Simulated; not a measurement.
# Calculations on CH5AlO

Part 1: Relaxation

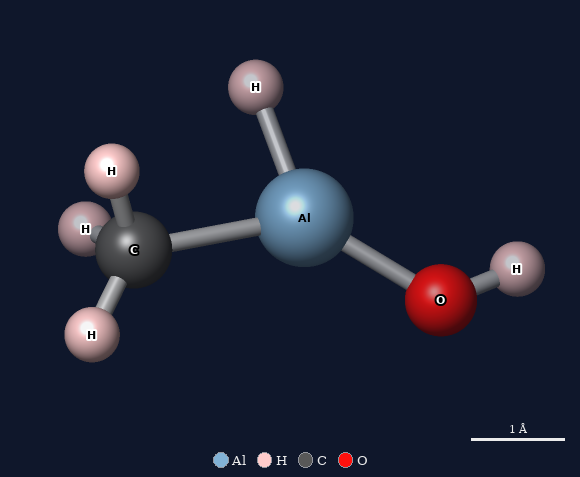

Starting structure of CH₅AlO. Style: ball-and-stick. Shown at a tilt.

The run was meant to prepare an end point of a later path (reaction) calculation, from a guessed geometry; whether the relaxed structure still is that end point isn't judged here.

Method: RKS PBE-D4/def2-SVPD.

Input
```yaml
crystal:
  periodic: [false, false, false]
  atoms:
    - { symbol: Al, position_ang: [0.175858, -0.180584, 0.222343] }
    - { symbol: H, position_ang: [0.546239, -0.458603, 1.707079] }
    - { symbol: C, position_ang: [2.087915, 0.085162, -0.0101] }
    - { symbol: H, position_ang: [2.481805, -0.888428, 0.355811] }
    - { symbol: H, position_ang: [2.651441, 0.362586, -0.922371] }
    - { symbol: H, position_ang: [2.329668, 0.817366, 0.789074] }
    - { symbol: O, position_ang: [-1.227479, -0.169086, -0.78876] }
    - { symbol: H, position_ang: [-2.114747, -0.415213, -0.488975] }
basis:
  gaussian: { orbitals: def2-SVPD }
hamiltonian:
  xc: pbe
  dispersion: d4
relax:
  f_tol: 0.03
  max_steps: 50
```

Launched with:
```bash
dft run input.yaml --threads 2 --pin off --max-ram 3072MiB --backend cpu --events-out ev --progress --plain --runs-dir out
```

> Predict the outcome.

The atom that moves furthest after the best rigid fit is H2 (0.84 Å). By element the largest moves are H 0.84 Å, Al 0.32 Å, O 0.31 Å, C 0.04 Å. Near-neighbour distances that change, for instance: Al1–H2 1.555 → 1.599 Å, Al1–O7 1.730 → 1.742 Å, Al1–C3 1.944 → 1.953 Å. Bond angles that change, for instance: H2–Al1–C3 84.5° → 125.4°, C3–Al1–O7 136.6° → 116.2°, H2–Al1–O7 138.8° → 118.4°. After 8 geometry steps the energy has fallen by 0.713 eV. The largest force component goes from 1.2 to 0.014 eV/Å.

The structure at the end:

```xyz
8

Al    0.2707   -0.2558    0.5224
H    -0.2236   -0.5967    2.0044
C     2.1223    0.0735   -0.0049
H     2.7583   -0.8206    0.1645
H     2.2036    0.3460   -1.0756
H     2.5779    0.8919    0.5907
O    -0.9174   -0.1677   -0.7483
H    -1.8612   -0.3173   -0.5892
```

The end point in the same view:

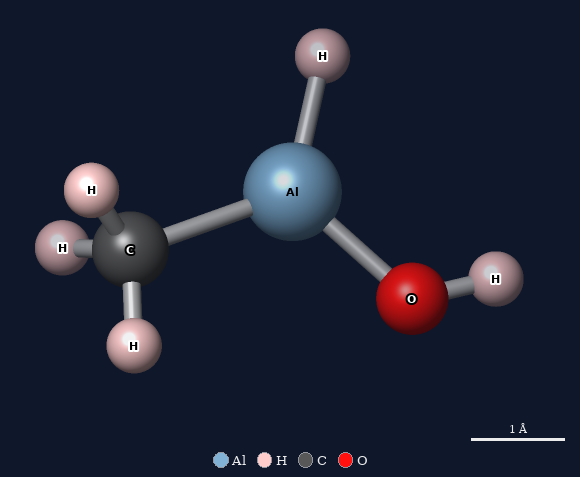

Part 2: Relaxation

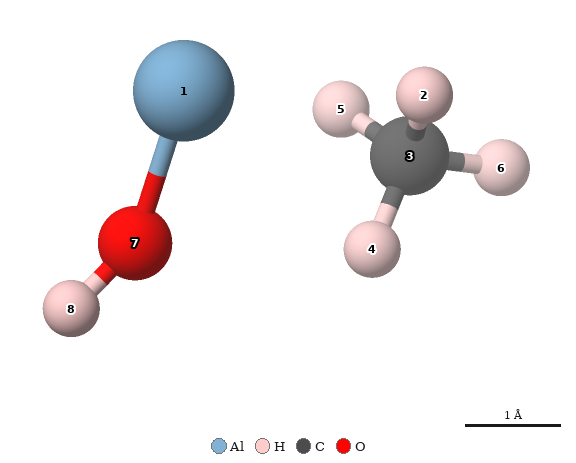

CH$_{5}$AlO, before the relaxation. Style: ball-and-stick. Shown at a tilt.

The run was meant to prepare an end point of a later path (reaction) calculation, from a guessed geometry; whether the relaxed structure still is that end point isn't judged here.

These are results of RKS PBE-D4/def2-SVPD, not measurements.

Input
```yaml
crystal:
  periodic: [false, false, false]
  atoms:
    - { symbol: Al, position_ang: [-0.980709, 0.710294, 0.530515] }
    - { symbol: H, position_ang: [1.621393, 0.34655, 1.380309] }
    - { symbol: C, position_ang: [2.116466, 0.013442, 0.44676] }
    - { symbol: H, position_ang: [1.620185, -0.894599, 0.062096] }
    - { symbol: H, position_ang: [2.050777, 0.81562, -0.31091] }
    - { symbol: H, position_ang: [3.179812, -0.199983, 0.660847] }
    - { symbol: O, position_ang: [-1.062335, -0.56417, -0.64961] }
    - { symbol: H, position_ang: [-1.614889, -1.073954, -1.255908] }
basis:
  gaussian: { orbitals: def2-SVPD }
hamiltonian:
  xc: pbe
  dispersion: d4
relax:
  f_tol: 0.03
  max_steps: 50
```

Command:
```bash
dft run input.yaml --threads 2 --pin off --max-ram 3072MiB --backend cpu --events-out ev --progress --plain --runs-dir out
```

**What does the optimiser find from here?**

The largest move after the best rigid fit is that of Al1, 0.46 Å. By element the largest moves are Al 0.46 Å, O 0.30 Å, H 0.29 Å, C 0.13 Å. Among the contacts that change: Al1–O7 1.739 → 1.722 Å. Among the angles between lasting bonds that change: Al1–O7–H8 147.1° → 167.0°. After 10 accepted moves (15 points after the start) the energy has fallen by 4.79 kJ/mol. The largest force component goes from 0.21 to 0.013 eV/Å. The line search rejected the trial steps at points 3, 6, 9, 11, 13 of the run, counted from 0. The forces were under the threshold at step 10 (counted from 0), but the run went on from there.

The structure at the end:

```xyz
8

Al   -1.3943    0.8412    0.3739
H     1.8876    0.2874    1.4914
C     2.2442    0.0233    0.4791
H     1.5871   -0.7518    0.0463
H     2.2214    0.9220   -0.1634
H     3.2793   -0.3578    0.5430
O    -1.3570   -0.5486   -0.6420
H    -1.5375   -1.2625   -1.2643
```

After the run, drawn alike:

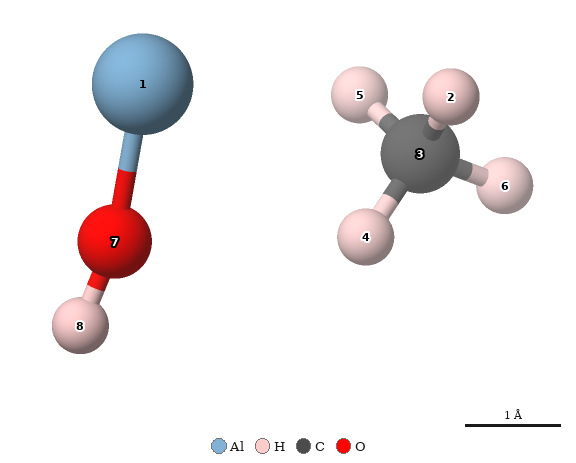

Limits of the set-up: the start holds two separate molecules, 2.8 Å apart at their closest, whose relative position is a soft coordinate.

Part 3: Path

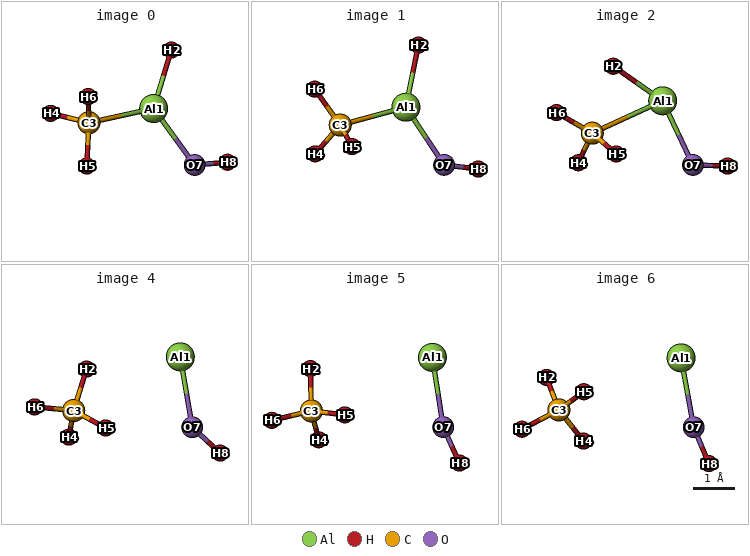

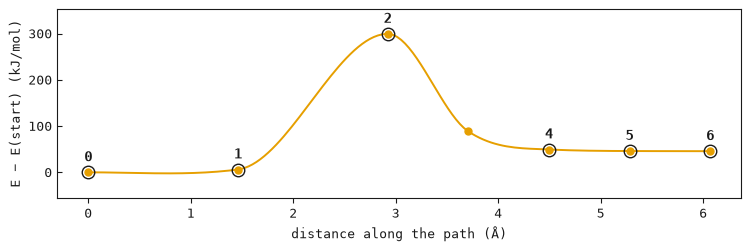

NEB run on CH5AlO. Images are numbered from 0 (start) to 6 (end). Style: ball-and-stick. Shown at a tilt.

Level of theory: RKS PBE-D4/def2-SVPD. Settings: 5 movable images; climbing image; force threshold 0.05 eV/Å; iteration limit 60; starting path through a guess of the saddle point.

**What happens along the path, and what is the barrier?**

The energy climbs by 299.4 kJ/mol to image 2 and then falls by 253.7 kJ/mol, so the end point sits at +45.7 kJ/mol. Breaking: Al1–C3 (1.95 → 2.18 at the top → 3.73 Å), Al1–H2 (1.60 → 1.59 at the top → 3.51 Å). Forming: H2–C3 (3.16 → 1.79 at the top → 1.11 Å). The band is converged. At the top, the vibrational analysis gives one imaginary mode (1258i cm⁻¹), as a transition state must have.

Wall-clock times: PBE-D4/def2-SVPD relaxation (2 runs, 8 atoms), 12 to 19 s each; PBE-D4/def2-SVPD vibrational analysis, 32 s; PBE-D4/def2-SVPD path search (8 atoms), 1.8 min. They ran on 2 threads of Arm Neoverse V2. This isn't a like-for-like benchmark. The hosts were shared with other jobs. The program was a development build.
